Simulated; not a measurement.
Strength of the C–Si bond: C2H5O2Si → SiH(OH)2 + C2H2

Species: C2H5O2Si `[H]/[C]=C\[SiH](O)O`, doublet; SiH(OH)2, doublet; C2H2 (acetylene) `C#C`, singlet. 

Shapes, held fixed at every level: PBE0-D4/def2-TZVP. Flexible molecules stand in one conformer, not always the lowest. Programs: an electronic-structure code. Electronic energies: no zero-point or thermal term.

```json
{"level": "HF/def2-TZVPP", "kind": "Hartree–Fock", "ΔE (kJ/mol)": "+147.8", "core time (sum over the molecules)": "–"}
{"level": "PBE-D4/def2-TZVPP", "kind": "GGA", "ΔE (kJ/mol)": "+142.5", "core time (sum over the molecules)": "27 s"}
{"level": "r2SCAN-D4/def2-TZVPP", "kind": "meta-GGA", "ΔE (kJ/mol)": "+155.6", "core time (sum over the molecules)": "45 s"}
{"level": "B3LYP-D4/def2-TZVPP", "kind": "global hybrid", "ΔE (kJ/mol)": "+139.6", "core time (sum over the molecules)": "38 s"}
{"level": "PBE0-D4/def2-TZVPP", "kind": "global hybrid", "ΔE (kJ/mol)": "+156.1", "core time (sum over the molecules)": "32 s"}
{"level": "wB97M-V/def2-TZVPP", "kind": "range-separated hybrid", "ΔE (kJ/mol)": "+146.1", "core time (sum over the molecules)": "83 s"}
{"level": "B2PLYP/def2-TZVPP", "kind": "double hybrid", "ΔE (kJ/mol)": "+126.8", "core time (sum over the molecules)": "47 s"}
```

B2PLYP/def2-TZVPP gives ΔE = +126.8 kJ/mol; the levels span +126.8 to +156.1. A fragment pairs its electrons up again, so this isn't a typical strength of such a bond. The median of the levels is +146.1. No measured value is set beside it here. Spin contamination: C2H5O2Si (⟨S²⟩ up to 0.92). Open shells run unrestricted unless RO is named. Core time is wall time times threads, on shared x86 and Arm servers, and rough.

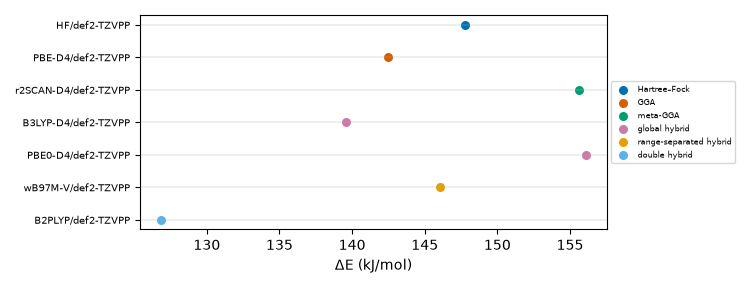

The values of the table, level by level.

Time and hardware: 23 timed runs behind this (inputs of 4 to 10 atoms) took 0.4 s to 2.3 min of wall time each (median 7.5 s), on 2 threads of AMD EPYC 7R13 (where recorded), plus one NVIDIA H100 GPU for one of the runs. Among them: PBE-D4/def2-TZVPP single point (3 runs, 4 to 10 atoms), 0.4 to 7 s each on 2 threads; PBE0-D4/def2-TZVP vibrational analysis (2 runs, 4 to 6 atoms), 6 s to 2.3 min each on 2 threads. This isn't a like-for-like benchmark. Some hosts and some GPUs were shared, and the program was a development build.
